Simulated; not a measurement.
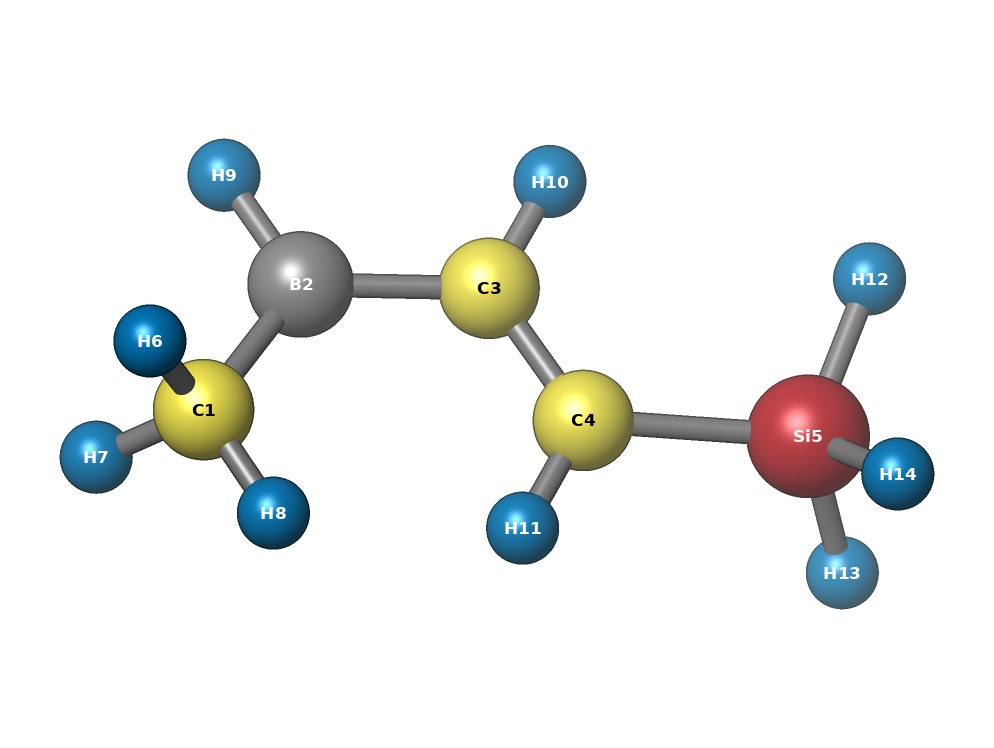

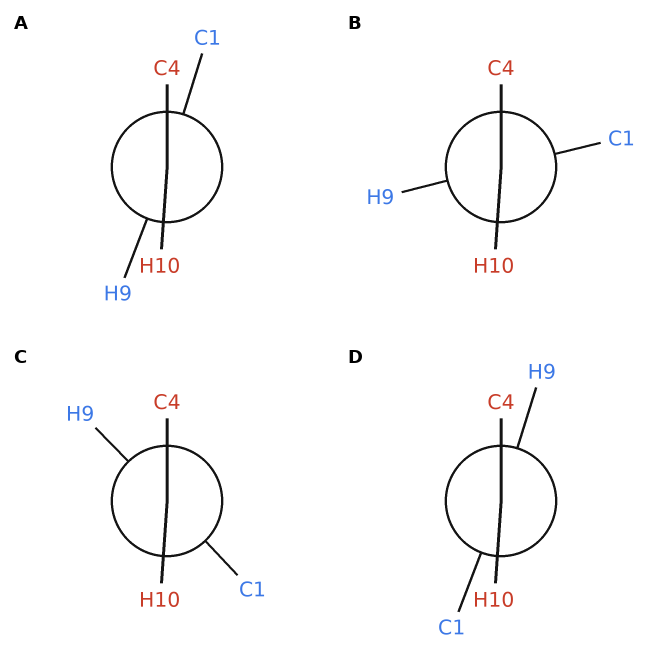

Distant atoms are faded towards the background colour. Bonds that would overlap in a projection are set slightly apart. The computed structure is the end point of a PBE-D4/def2-SVP optimisation. No frequency run is at hand to confirm it as a minimum.

Question: Which Newman projection shows the view along C3–B2, with C3 in front?

Answer: A. The torsion angle C4–C3–B2–C1 is 16°, synperiplanar.

Run time: the calculation behind this (14 atoms in its input) took 38 s of wall time on 4 threads of Arm Neoverse V1. The host was shared with other jobs. The program was a development build.
